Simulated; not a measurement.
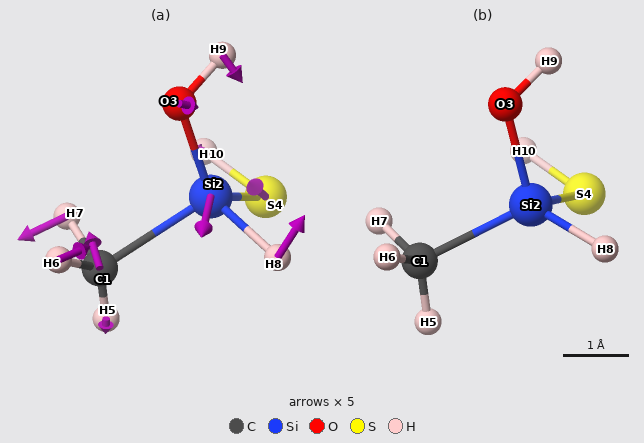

The structure of CH6OSSi before (left) and after (right) a relaxation, at one scale. The purple arrows give the displacements, 5 times their true length.

The picture is a ball-and-stick view, seen from a free direction.

Method: RKS BHLYP/cc-pVTZ.

Input
```yaml
crystal:
  periodic: [false, false, false]
  atoms:
    - {symbol: C, position_ang: [-1.126558, 0.871716, -0.371259]}
    - {symbol: Si, position_ang: [0.098511, -0.662936, 0.194183]}
    - {symbol: O, position_ang: [0.639311, -0.099355, 1.730838]}
    - {symbol: S, position_ang: [1.410236, -1.274864, -1.351534]}
    - {symbol: H, position_ang: [-1.417321, 0.733415, -1.239916]}
    - {symbol: H, position_ang: [-1.733111, 1.399160, 0.502358]}
    - {symbol: H, position_ang: [-0.080372, 1.569449, -0.534221]}
    - {symbol: H, position_ang: [-0.946463, -1.893183, 0.239743]}
    - {symbol: H, position_ang: [1.498782, -0.629090, 1.964619]}
    - {symbol: H, position_ang: [2.116221, -0.182258, -1.329257]}
basis:
  gaussian: {orbitals: cc-pVTZ, nuclear_model: gaussian}
hamiltonian: {xc: {name: BHLYP}}
relax: {f_tol: 0.001, max_steps: 2}
output: {forces: true}
```

Launched with:
```bash
dft run in.yaml --threads 2 --pin off --events-out ev --progress --plain --max-ram 4352MiB
```

**What changed between the two?**

The relaxation stopped without meeting its thresholds, so the last structure isn't shown to be converged. The input was poor on purpose: steps. The atom that moves furthest after the best rigid fit is Si2 (0.20 Å). By element the largest moves are Si 0.20 Å, H 0.17 Å, C 0.14 Å, S 0.14 Å, O 0.09 Å. Among the contacts that change: C1–H5 0.926 → 1.047 Å, C1–Si2 2.043 → 1.928 Å, C1–H7 1.268 → 1.157 Å, Si2–H8 1.615 → 1.504 Å. Among the angles between lasting bonds that change: C1–Si2–H8 101.1° → 120.2°, Si2–C1–H7 87.4° → 106.4°, O3–Si2–S4 123.4° → 110.1°. After 1 geometry step the energy has fallen by 196.1 kJ/mol. The largest force component goes from 9.9 to 2.4 eV/Å.

The run behind this (10 atoms in its input) lasted 10 s of wall time on 2 threads of Arm Neoverse V2. The host was shared, and the program was a development build.
